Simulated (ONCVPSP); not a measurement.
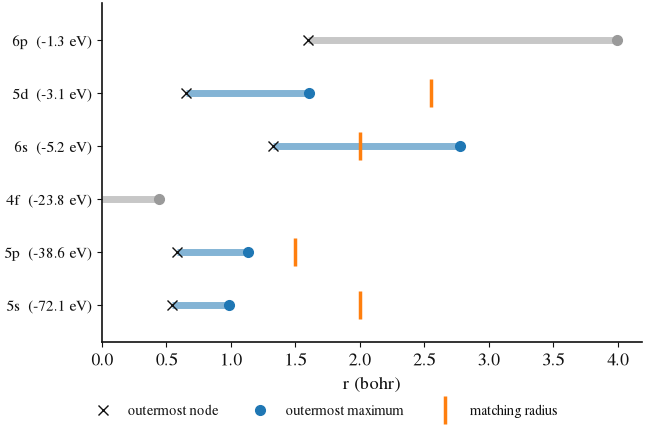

**Figure 1.** Outer shells of the all-electron reference atom: each bar runs from the outermost node (or the nucleus) to the outermost maximum of u(r); the tick is the radius chosen for the pseudo-wave. Shells without a tick have no pseudo-wave of their own. Levels, nodes and maxima are from ld1.x, scalar-relativistic.

- Radii against the shells: 5s: 2.00 bohr, outside the maximum; 5p: 1.50 bohr, outside the maximum; 6s: 2.00 bohr, between node and maximum; 5d: 2.55 bohr, outside the maximum.

**Pseudopotential generation, with input and output: Ta**

Tantalum (Ta, Z = 73), core [Kr] 4d10 4f14, reference valence 5s2 5p6 5d3.5 6s1.5, valence charge 13. Computed at this level: ONCV potential, PBE, scalar-relativistic, made with ONCVPSP 4.0.1.

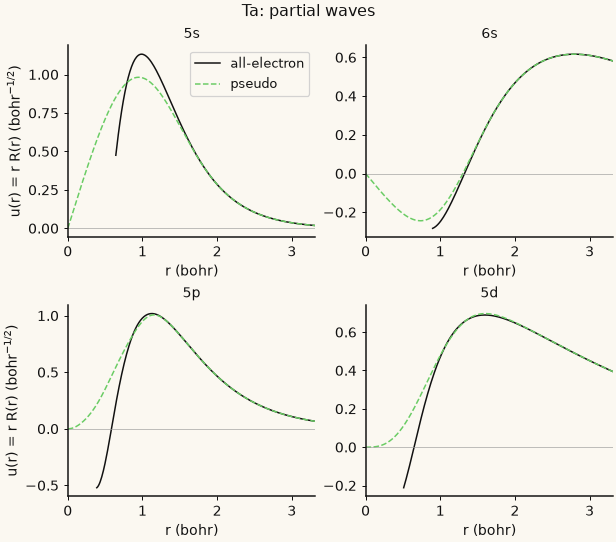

**Figure 2.** Pseudo-waves (dashed) against the all-electron radial functions (solid). The innermost oscillations of some all-electron curves aren't drawn. Reference configuration 5s2 5p6 5d3.5 6s1.5.

- Matching radii: 5s at 2.00 bohr; 6s at 2.00 bohr; 5p at 1.50 bohr; 5d at 2.55 bohr. The curves merge smoothly, so the plot gives these only roughly.
- Nodes of the pseudo-waves: 5s has no node; 6s has a node at about 1.3 bohr; 5p has no node; 5d has no node. A node in 6s is expected, since a lower shell of the same l is also in the valence and the two must stay orthogonal.
- Cutoffs needed: 56 Ha (loose) and 110 Ha (tight), as the cutoffs at which the residual kinetic energy of the hardest occupied pseudo-wave falls to 1 and 0.1 mHa per electron.

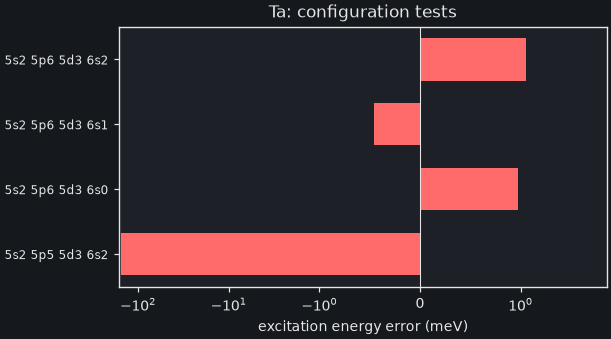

**Figure 3.** Errors, all-electron minus pseudo, of the energies of valence configurations relative to the unpolarised reference 5s2 5p6 5d3.5 6s1.5.

- Worst configuration: 5s2 5p5 5d3 6s2 (charge +1): the error is -153 meV on an all-electron energy of +43.99 eV relative to the reference, or 0.35 %.
- Configurations within 10 meV and within 50 meV: 3 and 3 of 4.
- Errors in meV: 5s2 5p6 5d3 6s2: +1.1; 5s2 5p6 5d3 6s1: -0.5; 5s2 5p6 5d3 6s0: +1.0; 5s2 5p5 5d3 6s2: -153.

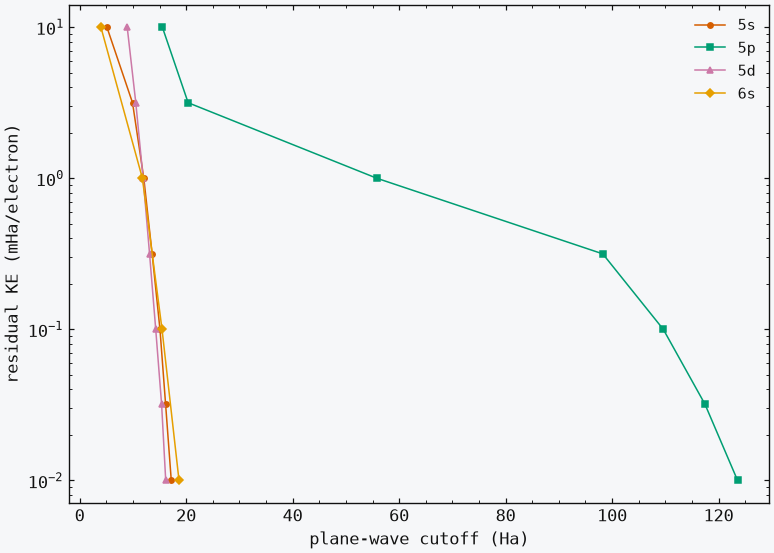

**Figure 4.** Residual kinetic energy of the pseudo-waves (the first of each channel, and further valence shells) beyond the plane-wave cutoff, as the generator prints it.

- Cutoffs for 1 mHa per electron: 5p: 56 Ha; 5s: 12 Ha; 5d: 12 Ha; 6s: 12 Ha.
- Hardest wave at 1 mHa per electron: 5p, with rc = 1.50 bohr and qcut = 6.3 1/bohr. The optimisation minimises, but can't always remove, the kinetic energy above qcut²/2 = 19.8 Ha, and a larger rc would as a rule soften the wave at some cost in transferability.
- Cutoffs for the occupied states: 56 Ha for 1 mHa and 110 Ha for 0.1 mHa per electron. The first is set by 5p.

These pictures come from the run below.

**Input**
```
# ATOM AND REFERENCE CONFIGURATION
# atsym  z   nc   nv     iexc    psfile
  Ta 73.00   10    4        4      upf
#
#   n    l    f
    1    0    2.00
    2    0    2.00
    2    1    6.00
    3    0    2.00
    3    1    6.00
    3    2   10.00
    4    0    2.00
    4    1    6.00
    4    2   10.00
    4    3   14.00
    5    0    2.00
    5    1    6.00
    5    2    3.50
    6    0    1.50
#
# PSEUDOPOTENTIAL AND OPTIMIZATION
# lmax
    2
#
#   l,   rc,      ep,       ncon, nbas, qcut
    0    2.00    0.00    4    8    6.10
    1    1.50    0.00    5    9    6.30
    2    2.55    0.00    4    7    6.20
#
# LOCAL POTENTIAL
# lloc, lpopt,  rc(5),   dvloc0
    4    5    1.10    6.00
#
# VANDERBILT-KLEINMAN-BYLANDER PROJECTORs
# l, nproj, debl
    0    2    2.30
    1    2    1.10
    2    3    0.60
#
# MODEL CORE CHARGE
# icmod, fcfact, rcfact
    2    0.45    0.65
#
# LOG DERIVATIVE ANALYSIS
# epsh1, epsh2, depsh
   -4.00    5.00    0.02
#
# OUTPUT GRID
# rlmax, drl
    6.00    0.01
#
# TEST CONFIGURATIONS
# ncnf
    4
# nvcnf
#   n    l    f
    4
    5    0    2.00
    5    1    6.00
    5    2    3.00
    6    0    2.00
#
    4
    5    0    2.00
    5    1    6.00
    5    2    3.00
    6    0    1.00
#
    4
    5    0    2.00
    5    1    6.00
    5    2    3.00
    6    0    0.00
#
    4
    5    0    2.00
    5    1    5.00
    5    2    3.00
    6    0    2.00
#
```

Launched with:
```bash
oncvpsp.x < Ta.dat > Ta.out
```

**Log (extracts)**
```
ONCVPSP  (Optimized Norm-Conservinng Vanderbilt PSeudopotential)
scalar-relativistic version 4.0.1

#   n    l    f        energy (Ha)
    1    0    2.00    -2.4758488E+03
    2    0    2.00    -4.2534422E+02
    2    1    6.00    -3.7270502E+02
    3    0    2.00    -9.7414122E+01
    3    1    6.00    -8.1760301E+01
    3    2   10.00    -6.3507401E+01
    4    0    2.00    -1.9835064E+01
    4    1    6.00    -1.4701020E+01
    4    2   10.00    -8.1322819E+00
    4    3   14.00    -8.7467469E-01
    5    0    2.00    -2.6498513E+00
    5    1    6.00    -1.4174330E+00
    5    2    3.50    -1.1320025E-01
    6    0    1.50    -1.9052702E-01

Reference configufation results
  iterations    28
  all-electron total energy (Ha)   -1.56045228D+04

Begin loop to  construct optimized pseudo wave functions
and semi-local pseudopoentials for all angular momenta

Calculating optimized projector #   1

 for l=   0

    Fraction of norm inside rc  0.979979
    Optimizing pswf for qcut=   6.10 a_B^-1,  ecut=  18.63 Ha
    Residual kinetic energy error=  2.68D-06 Ha

    Energy error per electron        Cutoff
         Ha          eV             Ha
         0.01000     0.27211        5.12
         0.00100     0.02721       12.05
         0.00010     0.00272       15.08
         0.00001     0.00027       17.21

Calculating optimized projector #   2

 for l=   0

    Fraction of norm inside rc  0.098069
    Optimizing pswf for qcut=   6.10 a_B^-1,  ecut=  18.63 Ha
    Residual kinetic energy error=  7.75D-06 Ha

    Energy error per electron        Cutoff
         Ha          eV             Ha
         0.01000     0.27211        3.99
         0.00100     0.02721       11.78
         0.00010     0.00272       15.47
         0.00001     0.00027       18.66

WARNING wellstate: negative energy specified for n= 6 l=  1
WARNING scattering state with energy  0.25000000
WARNING will be used for the first projector

   Wellstate for l =  1  n =  6
     eigenvalue =   0.2500
     asymptotic potential =   0.7500
     half-point radius =  3.8292

Calculating optimized projector #   1

 for l=   1

    Fraction of norm inside rc  0.715337
    Optimizing pswf for qcut=   6.30 a_B^-1,  ecut=  19.82 Ha
    Residual kinetic energy error=  3.46D-03 Ha

    Energy error per electron        Cutoff
         Ha          eV             Ha
         0.01000     0.27211       15.53
         0.00100     0.02721       55.83
         0.00010     0.00272      109.62
         0.00001     0.00027      123.57

Calculating optimized projector #   2

 for l=   1

    Fraction of norm inside rc  0.077171
    Optimizing pswf for qcut=   6.30 a_B^-1,  ecut=  19.82 Ha
    Residual kinetic energy error=  1.05D-03 Ha

    Energy error per electron        Cutoff
         Ha          eV             Ha
         0.01000     0.27211        7.50
         0.00100     0.02721       19.95
         0.00010     0.00272       42.21
         0.00001     0.00027       99.23

   Wellstate for l =  2  n =  6
     eigenvalue =   0.4868
     asymptotic potential =   0.9868
     half-point radius =  4.9982

   Wellstate for l =  2  n =  7
     eigenvalue =   1.0868
     asymptotic potential =   1.5868
     half-point radius =  5.6617

Calculating optimized projector #   1

 for l=   2

    Fraction of norm inside rc  0.669865
    Optimizing pswf for qcut=   6.20 a_B^-1,  ecut=  19.22 Ha
    Residual kinetic energy error=  1.12D-07 Ha

    Energy error per electron        Cutoff
         Ha          eV             Ha
         0.01000     0.27211        8.93
         0.00100     0.02721       11.92
         0.00010     0.00272       14.28
         0.00001     0.00027       16.16

Calculating optimized projector #   2

 for l=   2

    Fraction of norm inside rc  0.196566
    Optimizing pswf for qcut=   6.20 a_B^-1,  ecut=  19.22 Ha
    Residual kinetic energy error=  2.00D-07 Ha

    Energy error per electron        Cutoff
         Ha          eV             Ha
         0.01000     0.27211        8.87
         0.00100     0.02721       12.02
         0.00010     0.00272       14.55
         0.00001     0.00027       16.49

Calculating optimized projector #   3

 for l=   2

    Fraction of norm inside rc  0.136855
    Optimizing pswf for qcut=   6.20 a_B^-1,  ecut=  19.22 Ha
    Residual kinetic energy error=  4.68D-07 Ha

    Energy error per electron        Cutoff
         Ha          eV             Ha
         0.01000     0.27211        9.14
         0.00100     0.02721       12.40
         0.00010     0.00272       15.02
         0.00001     0.00027       16.97

Construct Vanderbilt / Kleinmman-Bylander projectors

B matrix Hermiticity error, ll=   0
   1   2    2.9404E-04

  Orthonormal projector coefficients  8.3105E+00  1.5257E+00

B matrix Hermiticity error, ll=   1
   1   2    2.2196E-04

  Orthonormal projector coefficients  9.3832E+00  2.9521E+00

B matrix Hermiticity error, ll=   2
   1   2    4.7322E-05
   1   3   -7.7909E-05
   2   3    3.2614E-05

  Orthonormal projector coefficients  8.8211E+01  1.9528E+00 -1.2663E-01

Model core correction analysis
  based on d2Exc/dn_idn_j

d2excae - all-electron derivatives

   -2.803367D-02   -2.437111D-02   -9.130570D-03   -1.508077D-03
   -2.437110D-02   -2.464098D-02   -1.284492D-02   -2.571752D-03
   -9.130533D-03   -1.284489D-02   -1.751470D-02   -1.474207D-02
   -1.507914D-03   -2.571266D-03   -1.473949D-02   -2.514239D-02

d2excps - pseudofunction derivatives with no core correction

   -5.321670D-02   -3.334183D-02   -1.054217D-02   -3.534072D-03
   -3.334237D-02   -3.207080D-02   -1.476980D-02   -3.130612D-03
   -1.054213D-02   -1.476986D-02   -1.861239D-02   -1.503713D-02
   -3.535628D-03   -3.130117D-03   -1.503444D-02   -2.551715D-02

rms 2nd derivative error    7.382840E-03

amplitude prefactor, scale prefactor
    6.9201    1.2732

d2excps - pseudofunction derivatives with core correction

   -2.651865D-02   -2.230907D-02   -8.687896D-03   -1.630748D-03
   -2.230886D-02   -2.526236D-02   -1.349693D-02   -2.502835D-03
   -8.687805D-03   -1.349693D-02   -1.831034D-02   -1.492650D-02
   -1.630568D-03   -2.502309D-03   -1.492379D-02   -2.535304D-02

rms 2nd derivative error    9.087581E-04

Pseudoatom total energy  -58.702514

Diagnostic tests using Vanderbilt-Kleinman-Bylander pseudopotentials
  1 or more projectors used as specified by nproj input data

   l    rcore       rmatch      e in        delta e   norm test  slope test

   0   2.0035426   2.0643745  -2.6498513   0.0000020   1.0002010   1.0001836
   0   2.0035426   2.0643745  -0.1905270   0.0000015   1.0000273   1.0000218

   1   1.5034726   1.5491212  -1.4174330  -0.0000106   1.0001460   1.0001675
   1   1.5034726   1.5491212   0.2500000   0.0000051   1.0003728   1.0003728

   2   2.5604470   2.6381877  -0.1132002  -0.0000001   1.0000512   1.0000550
   2   2.5604470   2.6381877   0.4867998   0.0000176   1.0001276   1.0001276
   2   2.5604470   2.6381877   1.0867998   0.0000419   1.0001749   1.0001749

 Testing for bound ghosts
   n   l    E NL Schr. Eq   E Basis Diag.   E Cutoff

   1   0       -2.649849       -2.649824     66.11
   2   0       -0.190525       -0.168101     66.11

   2   1       -1.417444       -1.417279    174.87

   3   2       -0.113200       -0.111962     52.54

 Testing for highly-localized positive-energy ghosts
       l    <radius>/rc     E Basis Diag.   E Cutoff

       0        0.832229        4.009359     66.11  WARNING - GHOST(+)

       2        0.288725       99.998044     52.54  WARNING - GHOST(+)

Test configuration 0

   n   l     f        eae           eps        diff
   1   0  2.0000-2475.84878754
   2   0  2.0000 -425.34421969
   2   1  6.0000 -372.70501886
   3   0  2.0000  -97.41412173
   3   1  6.0000  -81.76030083
   3   2 10.0000  -63.50740053
   4   0  2.0000  -19.83506377
   4   1  6.0000  -14.70101951
   4   2 10.0000   -8.13228193
   4   3 14.0000   -0.87467469
   5   0  2.0000   -2.64985132   -2.64984932    2.00D-06
   5   1  6.0000   -1.41743301   -1.41744358   -1.06D-05
   5   2  3.5000   -0.11320025   -0.11320031   -5.92D-08
   6   0  1.5000   -0.19052702   -0.19052549    1.53D-06

    Total energies and differences
      AE_ref= -1.56045228D+04  AE_tst= -1.56045228D+04  dif=  0.00D+00
      PS_ref= -5.87025137D+01  PS_tst= -5.87025137D+01  dif=  1.92D-13
      PSP excitation error= -1.92D-13

Test configuration 1

   n   l     f        eae           eps        diff
   1   0  2.0000-2475.88045401
   2   0  2.0000 -425.37754144
   2   1  6.0000 -372.73829328
   3   0  2.0000  -97.44699169
   3   1  6.0000  -81.79317025
   3   2 10.0000  -63.54042099
   4   0  2.0000  -19.86799041
   4   1  6.0000  -14.73402809
   4   2 10.0000   -8.16546463
   4   3 14.0000   -0.90786717
   5   0  2.0000   -2.68280139   -2.68190845    8.93D-04
   5   1  6.0000   -1.44789044   -1.44799344   -1.03D-04
   5   2  3.0000   -0.13196212   -0.13206013   -9.80D-05
   6   0  2.0000   -0.20000968   -0.19997301    3.67D-05

    Total energies and differences
      AE_ref= -1.56045228D+04  AE_tst= -1.56045591D+04  dif= -3.63D-02
      PS_ref= -5.87025137D+01  PS_tst= -5.87388828D+01  dif= -3.64D-02
      PSP excitation error=  4.18D-05

Test configuration 2

   n   l     f        eae           eps        diff
   1   0  2.0000-2476.14704793
   2   0  2.0000 -425.64233993
   2   1  6.0000 -373.00315223
   3   0  2.0000  -97.71189400
   3   1  6.0000  -82.05807631
   3   2 10.0000  -63.80521892
   4   0  2.0000  -20.13295369
   4   1  6.0000  -14.99895064
   4   2 10.0000   -8.43025950
   4   3 14.0000   -1.17255225
   5   0  2.0000   -2.94752401   -2.94849762   -9.74D-04
   5   1  6.0000   -1.71333955   -1.71385019   -5.11D-04
   5   2  3.0000   -0.38537274   -0.38537207    6.75D-07
   6   0  1.0000   -0.42703163   -0.42693571    9.59D-05

    Total energies and differences
      AE_ref= -1.56045228D+04  AE_tst= -1.56042480D+04  dif=  2.75D-01
      PS_ref= -5.87025137D+01  PS_tst= -5.84276395D+01  dif=  2.75D-01
      PSP excitation error= -1.67D-05

Test configuration 3

   n   l     f        eae           eps        diff
   1   0  2.0000-2476.45735862
   2   0  2.0000 -425.95023915
   2   1  6.0000 -373.31114770
   3   0  2.0000  -98.01950689
   3   1  6.0000  -82.36569763
   3   2 10.0000  -64.11275572
   4   0  2.0000  -20.44065925
   4   1  6.0000  -15.30663254
   4   2 10.0000   -8.73780818
   4   3 14.0000   -1.47981005
   5   0  2.0000   -3.25430359   -3.25842626   -4.12D-03
   5   1  6.0000   -2.01955083   -2.02091908   -1.37D-03
   5   2  3.0000   -0.67295661   -0.67270702    2.50D-04

    Total energies and differences
      AE_ref= -1.56045228D+04  AE_tst= -1.56036977D+04  dif=  8.25D-01
      PS_ref= -5.87025137D+01  PS_tst= -5.78774668D+01  dif=  8.25D-01
      PSP excitation error=  3.58D-05

Test configuration 4

   n   l     f        eae           eps        diff
   1   0  2.0000-2476.37956387
   2   0  2.0000 -425.86062282
   2   1  6.0000 -373.22297136
   3   0  2.0000  -97.92050962
   3   1  6.0000  -82.26691210
   3   2 10.0000  -64.01437914
   4   0  2.0000  -20.34311910
   4   1  6.0000  -15.20987246
   4   2 10.0000   -8.64144997
   4   3 14.0000   -1.37868880
   5   0  2.0000   -3.13102827   -3.14773763   -1.67D-02
   5   1  5.0000   -1.87633484   -1.88450144   -8.17D-03
   5   2  3.0000   -0.48705543   -0.48852306   -1.47D-03
   6   0  2.0000   -0.47529744   -0.47600486   -7.07D-04

    Total energies and differences
      AE_ref= -1.56045228D+04  AE_tst= -1.56029061D+04  dif=  1.62D+00
      PS_ref= -5.87025137D+01  PS_tst= -5.70802043D+01  dif=  1.62D+00
      PSP excitation error= -5.62D-03
```

**Key numbers**

- outcome: generated
- cutoffs needed: 56 Ha and 110 Ha (the cutoffs at which the residual kinetic energy of the hardest occupied pseudo-wave falls to 1 and 0.1 mHa per electron)
- ghost test: no bound ghost flagged; GHOST(+) flagged for s at 109.1 eV (flags above 300 eV left out)
- largest excitation error: -153 meV (all-electron minus pseudo) for 5s2 5p5 5d3 6s2, out of 4 test configurations
- rms error of d²Exc/dni dnj: 7.38 mHa without and 0.91 mHa with the model core
- range over which the phases arctan(r R′/R) at the test radius agree within 0.05 rad (a looser test near the poles than one of phase shifts): s: up to about 3.6 Ha; p: up to about 4.9 Ha; d: over the whole range computed; f: not judged, local potential alone
- hardware: 1 CPU thread, shared host
- wall time: 4.8 s

**Notes**

The scattering phases part by more than π/2 and stay apart in s from about 4.1 Ha: a level there is either far displaced or one that only the pseudo-atom has. Warnings of the program, in the generation or the tests: wellstate: negative energy specified for n= 6 l= 1.
